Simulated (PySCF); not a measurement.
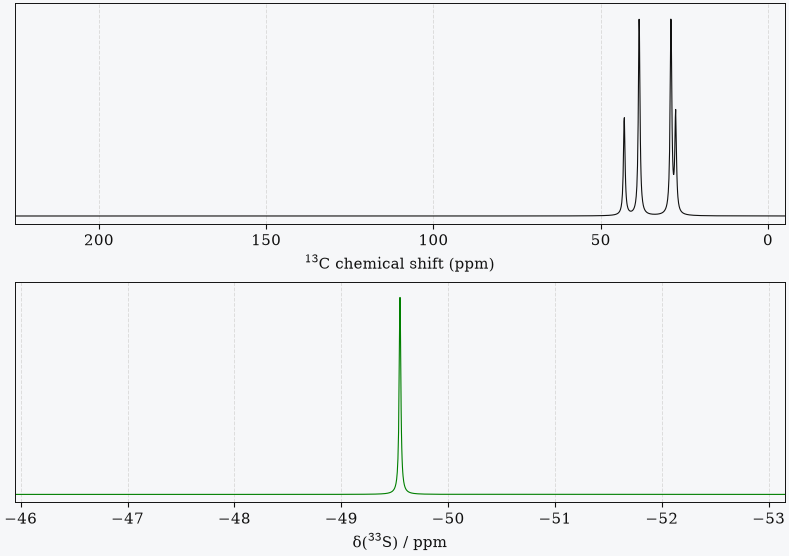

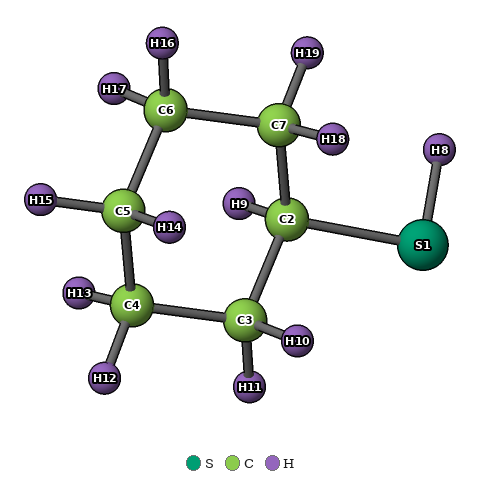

Spectrum and numbered structure of C₆H₁₂S, SMILES SC1CCCCC1. GIAO shifts, PBE0/pcSseg-1 (IEF-PCM benzene), PySCF 2.14.0, at a PBE0-D3(BJ)/def2-SVP geometry (no frequency check), against TMS for ¹³C and CS₂ for ³³S computed at the same level. fully decoupled, line heights follow the number of nuclei, widths are arbitrary (no quadrupolar broadening); values of one conformer, averaged over nuclei that symmetry, rotation about single bonds or ring flips exchange, these motions taken as fast; other conformers aren't averaged in.

### Assign the ¹³C signals to the numbered atoms.

```
δ (ppm)  nuclei   atoms
   43.0       1      C2
   38.5       2  C3, C7
   29.0       2  C4, C6
   27.6       1      C5
```

The order of signals that lie close, as those under 2 ppm apart, is within the error of the method.

### Where does the ³³S line lie?

At −49.5 ppm (S1).

The PBE0/pcSseg-1 NMR shielding run behind this (19 atoms in its input) took 71 s (wall time) on one thread (processor not recorded).
